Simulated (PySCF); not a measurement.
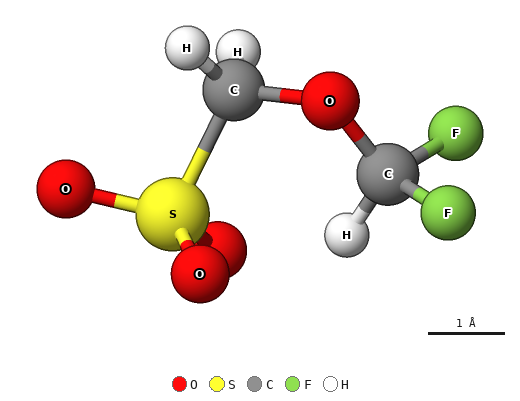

**Figure 1.** The structure as given in the input (ball-and-stick view, seen at a tilt).

**Run report: C2H3F2O4S (charge −1), NMR shielding calculation**

C2H3F2O4S, charge −1, SMILES O=S(=O)([O-])COC(F)F, computed with common gauge origin CAM-B3LYP/pcSseg-1 NMR shielding, non-relativistic, gas phase (PySCF 2.14.0).

Some settings of this run were made unusual or wrong on purpose. The geometry comes from this level: GFN2-xTB.

## Input file
```
{"job": {"kind": "nmr", "xc": "CAM-B3LYP", "basis": "pcSseg-1", "pop": false, "gauge": [0, 0, 0], "scf": {"level_shift": 0.9, "max_cycle": 77}}, "charge": -1, "multiplicity": 1}
O     -1.224850    -0.621248    -1.166144
S     -1.431283     0.295790    -0.058421
O     -2.760642     0.267022     0.530982
O     -0.912733     1.639316    -0.306312
C     -0.347927    -0.357908     1.299919
O      0.875474    -0.854577     0.789322
C      1.461612    -0.072779    -0.133357
F      2.455108     0.690538     0.453614
F      2.145841    -0.851405    -1.000510
H     -0.188462     0.453278     2.012798
H     -0.864391    -1.194464     1.757790
H      0.793452     0.605751    -0.676270
```

The first line tells a small driver script what to run in PySCF; the rest is the geometry in Å.

Machine: 1 CPU thread, shared host.

Command:
```bash
OMP_NUM_THREADS=1 python <driver script> task.json out
```

## Output
```
final grid: 118320 points
cycle   1  E = -975.7135019472  dE =  2.805e+00  |g| = 2.041e+00  |ddm| = 3.299e+00
cycle   2  E = -976.4866146416  dE = -7.731e-01  |g| = 7.909e-01  |ddm| = 1.447e+00
cycle   3  E = -976.5606449762  dE = -7.403e-02  |g| = 3.121e-01  |ddm| = 3.744e-01
cycle   4  E = -976.5782112856  dE = -1.757e-02  |g| = 1.217e-01  |ddm| = 2.062e-01
cycle   5  E = -976.5819621848  dE = -3.751e-03  |g| = 4.845e-02  |ddm| = 1.193e-01
cycle   6  E = -976.5828956850  dE = -9.335e-04  |g| = 2.468e-02  |ddm| = 6.959e-02
cycle   7  E = -976.5832178915  dE = -3.222e-04  |g| = 1.469e-02  |ddm| = 4.488e-02
cycle   8  E = -976.5833536543  dE = -1.358e-04  |g| = 9.087e-03  |ddm| = 3.096e-02
cycle   9  E = -976.5834097455  dE = -5.609e-05  |g| = 5.749e-03  |ddm| = 2.066e-02
cycle  10  E = -976.5834330753  dE = -2.333e-05  |g| = 3.711e-03  |ddm| = 1.372e-02
cycle  11  E = -976.5834428320  dE = -9.757e-06  |g| = 2.412e-03  |ddm| = 9.062e-03
cycle  12  E = -976.5834469585  dE = -4.126e-06  |g| = 1.558e-03  |ddm| = 5.985e-03
cycle  13  E = -976.5834486747  dE = -1.716e-06  |g| = 1.029e-03  |ddm| = 3.919e-03
cycle  14  E = -976.5834493931  dE = -7.184e-07  |g| = 6.799e-04  |ddm| = 2.549e-03
cycle  15  E = -976.5834496987  dE = -3.056e-07  |g| = 4.391e-04  |ddm| = 1.671e-03
cycle  16  E = -976.5834498254  dE = -1.267e-07  |g| = 2.899e-04  |ddm| = 1.082e-03
cycle  17  E = -976.5834498788  dE = -5.341e-08  |g| = 1.929e-04  |ddm| = 7.054e-04
cycle  18  E = -976.5834499016  dE = -2.280e-08  |g| = 1.269e-04  |ddm| = 4.611e-04
cycle  19  E = -976.5834499113  dE = -9.699e-09  |g| = 8.356e-05  |ddm| = 3.008e-04
cycle  20  E = -976.5834499154  dE = -4.124e-09  |g| = 5.503e-05  |ddm| = 1.960e-04
cycle  21  E = -976.5834499172  dE = -1.757e-09  |g| = 3.646e-05  |ddm| = 1.276e-04
cycle  22  E = -976.5834499179  dE = -7.540e-10  |g| = 2.411e-05  |ddm| = 8.354e-05
level shift removed, Fock matrix diagonalised once more
converged SCF energy = -976.5834499179

GIAO shielding tensors (ppm)
atom      isotropic    diamagn.    paramagn.     s11        s22        s33       span
  0 O      166.257     531.529    -365.272     93.319    148.742    256.710    163.391
  1 S      214.490    1303.488   -1088.998     59.187    277.016    307.267    248.081
  2 O       77.947     351.037    -273.090    -16.021     34.066    215.797    231.817
  3 O      129.330     516.940    -387.610     60.984     90.592    236.414    175.430
  4 C      155.171     477.957    -322.786    136.107    155.627    173.778     37.671
  5 O      276.812     591.191    -314.380    187.658    262.047    380.731    193.074
  6 C      140.165     577.726    -437.561     95.198    161.736    163.561     68.363
  7 F      299.044     510.902    -211.858    204.323    283.250    409.560    205.238
  8 F      300.979     518.270    -217.291    195.757    316.775    390.405    194.648
  9 H       54.987     106.536     -51.550     26.900     53.645     84.414     57.514
 10 H       45.427      62.721     -17.294     16.394     42.837     77.050     60.656
 11 H       93.647     293.630    -199.983     54.044    106.067    120.828     66.784
```

## Outcome

- outcome: converged
- total energy: −976.583450 hartree
- HOMO: −4.19 eV
- LUMO: 6.42 eV
- isotropic shielding, O: 77.9 to 276.8 ppm
- isotropic shielding, S: 214.5 ppm
- isotropic shielding, C: 140.2 to 155.2 ppm
- isotropic shielding, F: 299.0 to 301.0 ppm
- isotropic shielding, H: 45.4 to 93.6 ppm
- wall time: 34 s
- peak memory: 0.94 GiB

## Diagnosis

Some settings of this run were drawn to be unusual or wrong; see gauge = [0, 0, 0]. It converged; results that depend on the unusual settings are not reference values.

Hardware: one thread of Arm Neoverse V1. The machine was shared with other jobs.
